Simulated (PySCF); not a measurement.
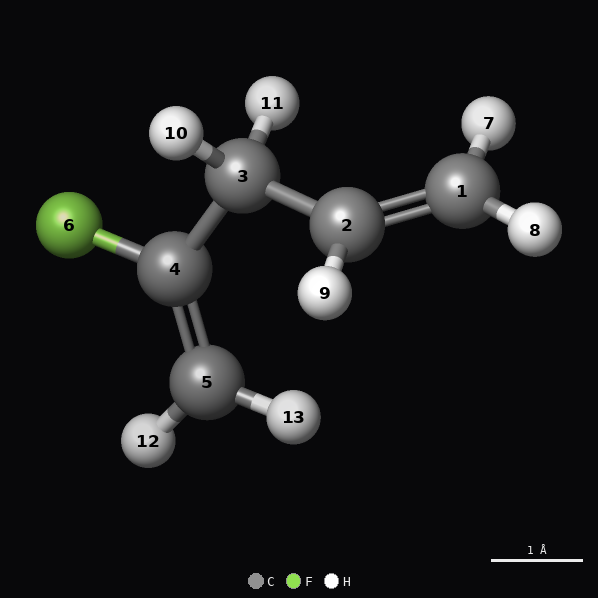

The atoms are numbered. The geometry was computed by an optimisation with PBE0-D3(BJ)/def2-SVP. No frequency run is at hand to confirm it as a minimum.

Which atoms are bonded, and how long are the bonds?

```json
{"bond": "C1–C2", "length (Å)": "1.333", "order": "double"}
{"bond": "C1–H7", "length (Å)": "1.095", "order": "single"}
{"bond": "C1–H8", "length (Å)": "1.093", "order": "single"}
{"bond": "C2–C3", "length (Å)": "1.495", "order": "single"}
{"bond": "C2–H9", "length (Å)": "1.097", "order": "single"}
{"bond": "C3–C4", "length (Å)": "1.495", "order": "single"}
{"bond": "C3–H10", "length (Å)": "1.106", "order": "single"}
{"bond": "C3–H11", "length (Å)": "1.104", "order": "single"}
{"bond": "C4–C5", "length (Å)": "1.329", "order": "double"}
{"bond": "C4–F6", "length (Å)": "1.340", "order": "single"}
{"bond": "C5–H12", "length (Å)": "1.091", "order": "single"}
{"bond": "C5–H13", "length (Å)": "1.090", "order": "single"}
```

The PBE0-D3(BJ)/def2-SVP geometry optimisation behind this (13 atoms in its input) took 45 s of wall time on one thread of Arm Neoverse V2, with a peak memory of 0.52 GiB. The host was shared with other jobs.
